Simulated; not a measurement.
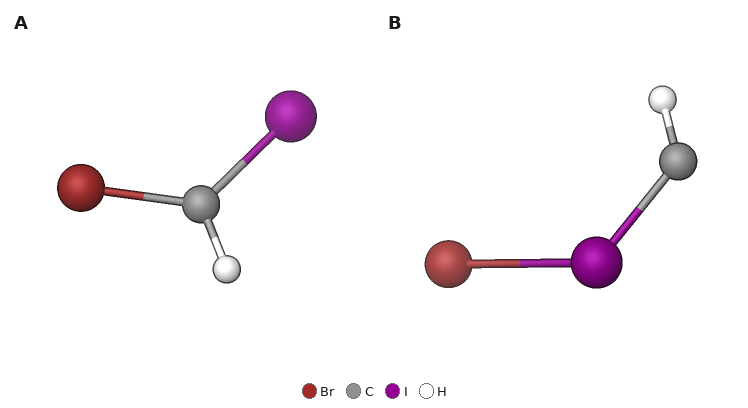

2 stationary structures of one formula. State: charge +1, singlet. Geometries: PBE0-D4/def2-TZVP. Electronic energies: RHF-CCSD(T) (frozen core)/def2-TZVPP, without zero-point energy. No frequency run is at hand to confirm each as a minimum.

**Rank them by energy, lowest first.**

A is lowest; B lies 282.4 kJ/mol above it (Cs).

Give E(B) − E(A) in kJ/mol at these levels too: ωB97M-V/def2-TZVPP; r2SCAN-D4/def2-TZVPP; B3LYP-D4/def2-TZVPP; PBE-D4/def2-TZVPP; RHF-CCSD(T) (frozen core)/def2-TZVPP; PBE0-D4/def2-TZVP; PBE0-D4/def2-TZVPP.

```csv
level,E(B) − E(A) (kJ/mol)
ωB97M-V/def2-TZVPP,+295.7
r2SCAN-D4/def2-TZVPP,+270.5
B3LYP-D4/def2-TZVPP,+274.8
PBE-D4/def2-TZVPP,+259.2
RHF-CCSD(T) (frozen core)/def2-TZVPP,+282.4
PBE0-D4/def2-TZVP,+284.4
PBE0-D4/def2-TZVPP,+284.4
```

Cost: 14 timed runs behind this (inputs of 4 atoms) needed 1.3 to 34 s of wall time each (median 2.7 s), on 2 threads of Intel Xeon Platinum 8559C. The hosts were shared, so the times are rough. The program was a development build.
